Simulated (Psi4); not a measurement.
# C2H7AlO (SMILES C[CH2][AlH][OH]) at BLYP/6-31G(d) (spherical functions)

What is the energy change on altering one bond length of C2H7AlO at BLYP/6-31G* (spherical functions)? 

Program for the calculation: Psi4 1.11.

### Step 1. The system as given

C2H7AlO: 11 atoms, total charge 0, spin state singlet. As SMILES, `C[CH2][AlH][OH]`. The shape is that of a PBE0-D4/def2-TZVP optimisation. This is one conformer, not always the lowest.

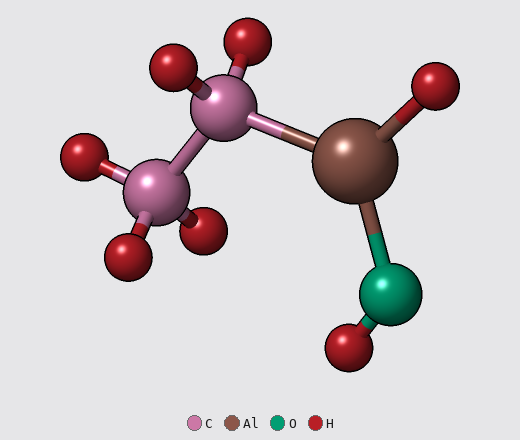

Viewed from a chosen angle; carbon pink, aluminium brown, oxygen teal, hydrogen red.

### Step 2. A single-point energy at BLYP/6-31G(d) (spherical functions)

Input file c2h7alo.dat:

```
memory 2200 mb

molecule mol {
  0 1
  C     -1.111600     0.829400     0.106400
  C      0.175900     0.388000     0.802000
  Al     1.254500    -0.947900    -0.137800
  O      0.762600    -1.576800    -1.639300
  H     -1.791000    -0.011900    -0.058700
  H     -1.662600     1.575000     0.687600
  H     -0.910600     1.273300    -0.872900
  H     -0.049300    -0.010000     1.800700
  H      0.818800     1.256800     0.997900
  H      2.622300    -1.522700     0.412400
  H     -0.043800    -1.310100    -2.077800
  symmetry c1
}

set globals {
  basis 6-31G*
  reference rks
  puream true
  e_convergence 1e-09
  d_convergence 1e-08
  scf_type pk
  dft_radial_points 99
  dft_spherical_points 590
}

energy('blyp')
```

Started as:

```bash
$ psi4 -n 1 c2h7alo.dat c2h7alo.out
```

c2h7alo.out:

```text
[...]
  Running in c1 symmetry.
[...]
  Nuclear repulsion =  154.697806134129877
[...]
  Multiplicity = 1
[...]
  Nalpha       = 20
  Nbeta        = 20
[...]
    Number of basis functions: 74
[...]
   @RKS iter   1:  -397.33764018803470   -8.56309e-02   1.61752e-02 ADIIS/DIIS
[...]
   @RKS iter  12:  -398.02199329740728   -1.58593e-11   5.40324e-09 DIIS
[...]
    Orbital Energies [Eh]
    ---------------------
    Doubly Occupied:
       1A    -55.422136     2A    -18.770494     3A     -9.907893
       4A     -9.891104     5A     -3.912962     6A     -2.528080
       7A     -2.521170     8A     -2.519144     9A     -0.870098
      10A     -0.665460    11A     -0.537569    12A     -0.435425
      13A     -0.381620    14A     -0.366283    15A     -0.322094
      16A     -0.296504    17A     -0.295410    18A     -0.269513
      19A     -0.256155    20A     -0.215574
[...]
  @RKS Final Energy:  -398.02199329740728
   => Energetics <=
    Nuclear Repulsion Energy =            154.6978061341298769
    One-Electron Energy =                -855.4816381476808829
    Two-Electron Energy =                 343.4913003374877576
    DFT Exchange-Correlation Energy =     -40.7294616213440790
    Empirical Dispersion Energy =           0.0000000000000000
    VV10 Nonlocal Energy =                  0.0000000000000000
    Total Energy =                       -398.0219932974072776
[...]
 Multipole Moments:
 ------------------------------------------------------------------------------------
     Multipole            Electronic (a.u.)      Nuclear  (a.u.)        Total (a.u.)
 ------------------------------------------------------------------------------------
 L = 1.  Multiply by 2.5417464519 to convert [e a0] to [Debye]
 Dipole X            :          4.0614906           -4.6868172           -0.6253266
 Dipole Y            :         -4.2392440            4.7045078            0.4652638
 Dipole Z            :         -2.2705359            2.3355370            0.0650010
 Magnitude           :                                                    0.7821310
[...]
```

Run time: 11 s. Hardware: 1 thread of AMD EPYC 9R45 (Zen 5), shared host; peak memory 1.4 GiB.

### Step 3. The distorted shape: energy and gradient at BLYP/6-31G(d) (spherical functions)

Input file job.inp:

```
memory 2.2 GB

molecule system {
  C     -2.83058108     1.81759528    -0.19331142
  C      0.33240283     0.73321374     1.51556035
  Al     2.37066142    -1.79127139    -0.26040426
  O      1.44110514    -2.97972015    -3.09782804
  H     -4.11446101     0.22776869    -0.50530521
  H     -3.87182017     3.22657508     0.90499740
  H     -2.45074613     2.65644471    -2.04392022
  H     -0.09316350    -0.01889726     3.40282983
  H      1.54730775     2.37500779     1.88575770
  H      4.95542882    -2.87748597     0.77932305
  H     -0.08277000    -2.47573020    -3.92647294
  units au
  symmetry c1
  no_reorient
  no_com
}

set globals {
  basis                6-31G*
  puream               true
  e_convergence        1e-09
  d_convergence        1e-08
  scf_type             pk
  dft_radial_points    99
  dft_spherical_points 590
}

e_tot, wfn = gradient("blyp", return_wfn=True)
print_variables()
```

Started as:

```bash
$ psi4 job.inp job.out -n 1
```

job.out:

```text
[...]
  Running in c1 symmetry.
[...]
  Nuclear repulsion =  147.506337466200165
[...]
  Multiplicity = 1
[...]
  Nalpha       = 20
  Nbeta        = 20
[...]
    Number of basis functions: 74
[...]
   @RKS iter   1:  -397.38255621879205   -4.34966e-01   1.51525e-02 DIIS/ADIIS
[...]
   @RKS iter  12:  -397.97816672097883   -1.85878e-11   7.76894e-09 DIIS
[...]
    Orbital Energies [Eh]
    ---------------------
    Doubly Occupied:
       1A    -55.424178     2A    -18.767486     3A     -9.929046
       4A     -9.913240     5A     -3.914518     6A     -2.529668
       7A     -2.522792     8A     -2.520653     9A     -0.867051
      10A     -0.616204    11A     -0.562688    12A     -0.433113
      13A     -0.355817    14A     -0.346091    15A     -0.322226
      16A     -0.306703    17A     -0.282623    18A     -0.258469
      19A     -0.253495    20A     -0.221669
[...]
  @RKS Final Energy:  -397.97816672097883
   => Energetics <=
    Nuclear Repulsion Energy =            147.5063374662001650
    One-Electron Energy =                -841.1656919740574949
    Two-Electron Energy =                 336.2878021952342351
    DFT Exchange-Correlation Energy =     -40.6066144083557461
    Empirical Dispersion Energy =           0.0000000000000000
    VV10 Nonlocal Energy =                  0.0000000000000000
    Total Energy =                       -397.9781667209788338
[...]
 Multipole Moments:
 ------------------------------------------------------------------------------------
     Multipole            Electronic (a.u.)      Nuclear  (a.u.)        Total (a.u.)
 ------------------------------------------------------------------------------------
 L = 1.  Multiply by 2.5417464519 to convert [e a0] to [Debye]
 Dipole X            :        -23.8775153           23.2481458           -0.6293695
 Dipole Y            :         29.1787999          -28.7057523            0.4730475
 Dipole Z            :         19.8098309          -19.7371765            0.0726544
 Magnitude           :                                                    0.7906697
[...]
  -Total Gradient:
     Atom            X                  Y                   Z
    ------   -----------------  -----------------  -----------------
       1       -0.042190430794     0.013449523264    -0.024492850343
       2        0.044831091196    -0.013051195331     0.027907691361
       3        0.003353385842    -0.005939368260    -0.005470812572
       4       -0.013699784047     0.014087074007     0.007399497407
       5       -0.004190073206     0.009673943602    -0.004256168182
       6       -0.005590928085    -0.002194363021    -0.009511579013
       7       -0.011166619617    -0.000494549287     0.002209532471
       8        0.011465350172    -0.000748959044    -0.002820020932
       9        0.004935217939    -0.010214108668     0.003222314287
      10       -0.002947363705     0.001259981948    -0.001207942333
      11        0.015204329978    -0.005815089441     0.007043248774
[...]
```

Run time: 14 s. Hardware: 1 thread of AMD EPYC 9R45 (Zen 5), shared host; peak memory 1.4 GiB.

### Step 4. Results

Level: BLYP/6-31G* (spherical functions).

| quantity | value |
| --- | --- |
| first shape: total energy | -398.02199 Eh |
| first shape: dipole moment | 1.99 D |
| first shape: HOMO energy | -5.87 eV |
| first shape: LUMO energy | -0.90 eV |
| first shape: HOMO–LUMO gap | 4.96 eV |
| distorted shape: total energy | -397.97817 Eh |
| distorted shape: dipole moment | 2.01 D |
| distorted shape: HOMO energy | -6.03 eV |
| distorted shape: LUMO energy | -0.86 eV |
| distorted shape: HOMO–LUMO gap | 5.18 eV |
| distorted shape: largest force on an atom | 2.797 eV/Å |
| energy change with the C1–C2 bond stretched from 1.529 to 1.987 Å | 1.193 eV |

**Reading.** With the C1–C2 bond stretched from 1.529 to 1.987 Å the energy rises by 1.19 eV (115 kJ/mol). The first shape isn't relaxed at this level, so the change isn't measured from a minimum.
